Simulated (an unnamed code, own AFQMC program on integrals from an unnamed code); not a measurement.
# The iodine atom (doublet): AFQMC on the coupled-cluster ladder as a free ligand, def2-SVP, part 2 of 2

unnamed code, Gaussian basis, and an in-house AFQMC program on its integrals; all values are calculated; def2-SVP, frozen cores. The steps go on from the part before.

## (12) Phaseless AFQMC, CISD trial on UHF

It reads the integrals that the CCSD(T) run on this determinant wrote.

On the command line:

```
$ afqmc ham --method phaseless --trial cisd --walkers 4000 --populations 20 --least-time 60 --time-step 0.005 --steps-per-block 50 --equilibration-blocks 28 --max-blocks 4000 --target-error 0.0001 --factor-cut 1e-05 --start spin_pure --seed 2138 --release-times 0.24,0.5,1,1.5 --release-step 0.02 --release-every 3 --taylor-order 6
```

The program printed:

```text
orbitals 17  electrons 4 3  factors 99 of 145
reference energy -296.64960647 Eh
CCSD correlation -0.09046934 Eh in 8 cycles, weight of the determinant in the CISD state 0.9496
energy of the start -296.740024 Eh
 block  time / (1/Eh)  mean weight  energy / Eh
     1     0.250  0.9998  -296.739521
     2     0.500  1.0000  -296.739698
     3     0.750  0.9999  -296.740016
     4     1.000  1.0000  -296.740384
     5     1.250  1.0000  -296.740629
     6     1.500  1.0000  -296.740851
     7     1.750  0.9999  -296.740879
     8     2.000  1.0000  -296.740888
     9     2.250  0.9999  -296.741050
    10     2.500  1.0000  -296.741121
    11     2.750  1.0002  -296.741138
    12     3.000  1.0000  -296.741128
    13     3.250  1.0001  -296.741189
    14     3.500  1.0000  -296.741060
    15     3.750  1.0001  -296.741119
    16     4.000  0.9998  -296.741170
    17     4.250  1.0000  -296.741129
    18     4.500  1.0000  -296.741018
    19     4.750  0.9999  -296.741053
    20     5.000  1.0000  -296.741043
    21     5.250  1.0001  -296.740969
    22     5.500  1.0000  -296.740977
    23     5.750  1.0000  -296.740973
    24     6.000  0.9999  -296.740982
    25     6.250  1.0000  -296.741033
    26     6.500  1.0000  -296.741036
    27     6.750  1.0000  -296.741165
    28     7.000  0.9999  -296.741285
    29     7.250  1.0000  -296.741121
    30     7.500  0.9999  -296.741072
    31     7.750  0.9999  -296.741423
    32     8.000  0.9999  -296.741382
    33     8.250  0.9998  -296.741216
    34     8.500  1.0000  -296.741172
    35     8.750  0.9999  -296.741076
    36     9.000  0.9998  -296.740877
    37     9.250  0.9999  -296.740993
    38     9.500  1.0001  -296.741014
    39     9.750  0.9999  -296.740948
    40    10.000  1.0001  -296.741115
    41    10.250  0.9998  -296.741186
    42    10.500  1.0000  -296.740975
    43    10.750  1.0001  -296.741092
    44    11.000  1.0001  -296.741079
    45    11.250  1.0000  -296.740973
    46    11.500  0.9999  -296.741152
    47    11.750  1.0000  -296.741170
    48    12.000  0.9998  -296.741110
    49    12.250  1.0001  -296.741056
    50    12.500  0.9999  -296.741111
    51    12.750  0.9999  -296.741108
    52    13.000  1.0001  -296.741018
    53    13.250  1.0001  -296.740899
    54    13.500  0.9999  -296.740977
    55    13.750  1.0000  -296.741052
    56    14.000  0.9996  -296.741063
    57    14.250  0.9997  -296.741266
    58    14.500  1.0002  -296.741028
    59    14.750  0.9999  -296.741081
    60    15.000  1.0000  -296.741060
    61    15.250  0.9999  -296.741064
    62    15.500  1.0002  -296.740892
    63    15.750  1.0000  -296.740839
    64    16.000  1.0001  -296.740880
    65    16.250  1.0001  -296.740812
    66    16.500  1.0002  -296.741000
    67    16.750  0.9999  -296.741140
    68    17.000  0.9995  -296.741053
    69    17.250  1.0001  -296.740936
    70    17.500  1.0001  -296.741108
    71    17.750  1.0001  -296.740983
    72    18.000  0.9998  -296.741096
    73    18.250  0.9999  -296.741066
    74    18.500  0.9996  -296.740998
    75    18.750  0.9999  -296.741027
    76    19.000  0.9999  -296.741113
    77    19.250  1.0001  -296.741065
    78    19.500  1.0001  -296.741051
error from the spread of 20 populations
released: time / (1/Eh)  energy / Eh  error  mean overlap
  0.24  -296.741079  0.000033  1.0014
  0.50  -296.741080  0.000026  1.0037
  1.00  -296.741093  0.000018  1.0044
  1.50  -296.741137  0.000014  1.0047
energy -296.741060 +/- 0.000029 Eh
```

Energy -8074.7356 ± 0.0008 eV. Caveats: constraint bias not in the error.

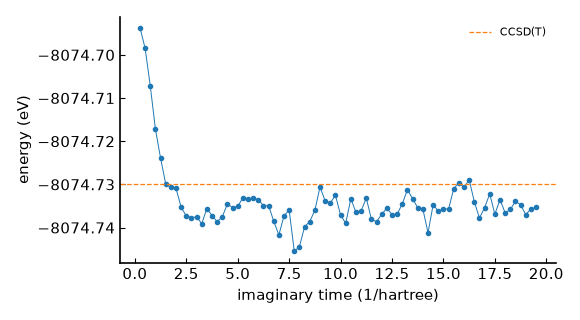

Block energies along the walk.

## (13) Phaseless AFQMC, single-determinant trial on UHF

It reads the integrals that the CCSD(T) run on this determinant wrote.

On the command line:

```
$ afqmc ham --method phaseless --trial hf --walkers 4000 --populations 20 --least-time 40 --time-step 0.005 --steps-per-block 20 --equilibration-blocks 112 --max-blocks 4000 --target-error 0.00048 --factor-cut 1e-05 --start spin_pure --seed 4825 --taylor-order 6
```

The program printed:

```text
orbitals 17  electrons 4 3  factors 99 of 145
reference energy -296.64960647 Eh
CCSD correlation -0.09046934 Eh in 8 cycles, weight of the determinant in the CISD state 0.9496
energy of the start -296.649651 Eh
 block  time / (1/Eh)  mean weight  energy / Eh
     1     0.100  1.0003  -296.664797
     2     0.200  1.0005  -296.677024
     3     0.300  1.0006  -296.687033
     4     0.400  1.0005  -296.695071
     5     0.500  1.0003  -296.701924
     6     0.600  1.0005  -296.708219
     7     0.700  1.0005  -296.714646
     8     0.800  1.0004  -296.719308
     9     0.900  1.0003  -296.722853
    10     1.000  1.0002  -296.725420
    13     1.300  1.0002  -296.733050
    17     1.700  1.0002  -296.736962
    21     2.100  1.0000  -296.740316
    25     2.500  1.0000  -296.741767
    29     2.900  1.0001  -296.742505
    33     3.300  0.9999  -296.742302
    37     3.700  1.0001  -296.742135
    41     4.100  0.9999  -296.741247
    45     4.500  0.9999  -296.740501
    49     4.900  1.0001  -296.741560
    53     5.300  1.0001  -296.743732
    57     5.700  0.9999  -296.740036
    61     6.100  0.9998  -296.738055
    65     6.500  1.0000  -296.740407
    69     6.900  0.9999  -296.742242
    73     7.300  0.9999  -296.741067
    77     7.700  1.0000  -296.742402
    81     8.100  0.9999  -296.739624
    85     8.500  1.0001  -296.738069
    89     8.900  0.9998  -296.739155
    93     9.300  1.0001  -296.739856
    97     9.700  0.9998  -296.738127
   101    10.100  1.0001  -296.739352
   105    10.500  0.9999  -296.740122
   109    10.900  1.0001  -296.739427
   113    11.300  1.0000  -296.736555
   117    11.700  0.9999  -296.738839
   121    12.100  1.0000  -296.739680
   125    12.500  1.0000  -296.739772
   129    12.900  1.0001  -296.740094
   133    13.300  0.9999  -296.740706
   137    13.700  1.0001  -296.739433
   141    14.100  1.0002  -296.741325
   145    14.500  0.9999  -296.740980
   149    14.900  0.9997  -296.741845
   153    15.300  1.0000  -296.740737
   157    15.700  1.0000  -296.739312
   161    16.100  0.9999  -296.738608
   165    16.500  1.0000  -296.739024
   169    16.900  1.0000  -296.739537
   173    17.300  1.0000  -296.739986
   177    17.700  1.0000  -296.738649
   181    18.100  1.0000  -296.739547
   185    18.500  0.9998  -296.739343
   189    18.900  0.9998  -296.737960
error from the spread of 20 populations
energy -296.739678 +/- 0.000457 Eh
```

Energy -8074.6980 ± 0.0124 eV. Caveats: constraint bias not in the error.

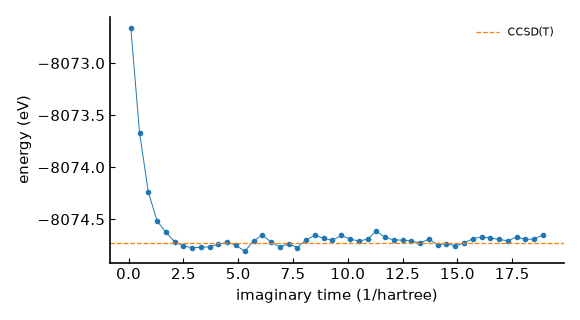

Block energies along the walk.

## (14) Free-projection AFQMC, CISD trial on UHF

It reads the integrals that the CCSD(T) run on this determinant wrote.

On the command line:

```
$ afqmc ham --method free --trial cisd --walkers 4000 --time-step 0.03 --max-blocks 4000 --target-error 0.00019 --factor-cut 1e-05 --seed 6366 --times 0,0.3,0.6,1.2,1.8,2.4,3.6,4.8,6 --taylor-order 8
```

The program printed:

```text
orbitals 17  electrons 4 3  factors 99 of 145
reference energy -296.64960647 Eh
CCSD correlation -0.09046934 Eh in 8 cycles, weight of the determinant in the CISD state 0.9496
repeat  energy at the last time / Eh  error
    10  -296.741198  0.000025
    20  -296.741153  0.000022
    30  -296.741145  0.000016
time / (1/Eh)  energy / Eh  error  mean overlap
  0.00  -296.740083  0.000005  1.0532
  0.30  -296.740676  0.000007  1.0529
  0.60  -296.740915  0.000008  1.0531
  1.20  -296.741078  0.000008  1.0549
  1.80  -296.741118  0.000010  1.0557
  2.40  -296.741139  0.000011  1.0557
  3.60  -296.741154  0.000014  1.0548
  4.80  -296.741125  0.000016  1.0596
  6.00  -296.741145  0.000015  1.0599
energy -296.741145 +/- 0.000015 Eh
```

Energy -8074.7379 ± 0.0004 eV. Caveats: remainder of the start not in the error.

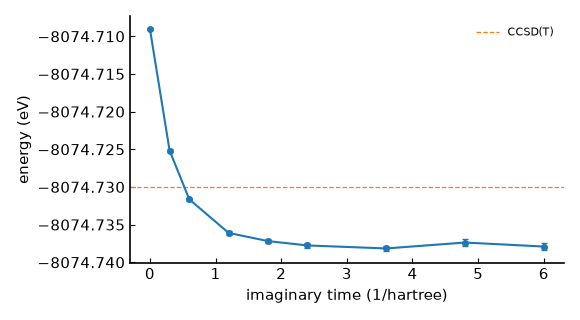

Energy against projection time, with error bars.

## (15) AFQMC on the ladder

The full CI on restricted orbitals is not used as the yardstick for these unrestricted rows.

On the UHF determinant, counted from CCSDTQ (a yardstick, not exact):

```csv
level,energy (eV),from CCSDTQ (meV),statistical error (meV)
HF,-8072.2470,+2490.7,
MP2,-8074.3679,+369.8,
CCSD,-8074.7088,+28.9,
CCSD(T),-8074.7300,+7.7,
CCSDT(Q),-8074.7373,+0.4,
CCSDTQ,-8074.7377,0.0,
"Phaseless AFQMC, CISD trial, step 0.005, 4000 walkers",-8074.7356,+2.1,0.8
"Phaseless AFQMC, single-determinant trial, step 0.005, 4000 walkers",-8074.6980,+39.7,12.4
"Free-projection AFQMC, CISD trial, step 0.03, 4000 walkers",-8074.7379,-0.2,0.4
```

The functionals' totals stand on their own zeros and serve differences with other points: PBE -8099.626 eV; r2SCAN -8103.162 eV; PBE0 -8100.404 eV; B3LYP -8102.693 eV; wB97M-V -8099.609 eV; B2PLYP -8092.319 eV.

## (16) Summary of results

What follows sums up all 2 parts.

| quantity | value |
| --- | --- |
| CCSD(T) on UHF from CCSDTQ | +7.7 meV |
| Phaseless AFQMC, CISD trial on UHF from CCSDTQ | +2.1 ± 0.8 meV |
| Phaseless AFQMC, single-determinant trial on UHF from CCSDTQ | +39.7 ± 12.4 meV |
| Free-projection AFQMC, CISD trial on UHF from CCSDTQ | -0.2 ± 0.4 meV |

On UHF the phaseless walk with the CISD trial lies +2.1 meV from CCSDTQ, within three error bars. Free projection has no constraint; at the last time it gives -0.2 ± 0.4 meV, and from a start that isn't spin pure other spins can mix in. Error bars are statistical and leave out the constraint, the time step and what remains of the start. I carries a core potential, and spin-orbit coupling is left out.
